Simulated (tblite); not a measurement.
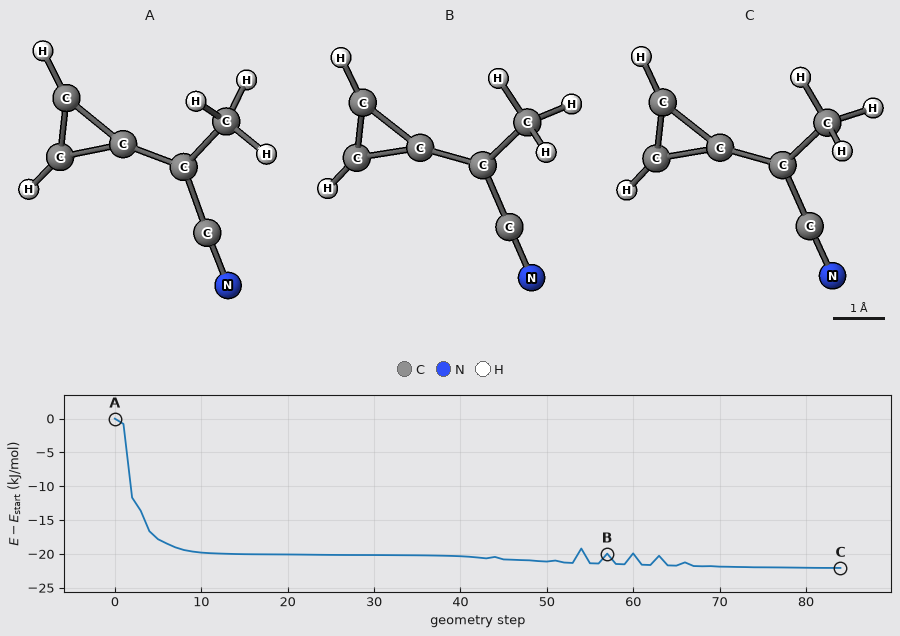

Frames of a relaxation of C$_{6}$H$_{5}$N, marked on the history of the run. Style: ball-and-stick. Shown at a tilt.

Theory: tblite, GFN2-xTB geometry optimisation, gas phase. 

Question: Describe the path.

Answer: The atom that moves furthest after the best rigid fit is an H atom (0.77 Å). By element the largest moves are H 0.77 Å, N 0.26 Å, C 0.17 Å. Near-neighbour distances that change, for instance: C–C 1.444 → 1.409 Å, C–H 1.115 → 1.090 Å, C–C 1.466 → 1.444 Å, C–N 1.169 → 1.149 Å. Bond angles that change, for instance: C–C–C 116.2° → 123.3°, C–C–C 146.4° → 153.0°, C–C–C 158.9° → 152.4°. Among other motions, torsion angles change about C–C by about 45°. The energy falls by 22.1 kJ/mol in 84 geometry steps. Cost: 1 s on 1 thread of AMD EPYC, on a shared host. From step 0 to 57: an H atom moves most (0.69 Å), energy −19.9 kJ/mol. From step 57 to 84: an H atom moves most (0.10 Å), energy −2.12 kJ/mol.
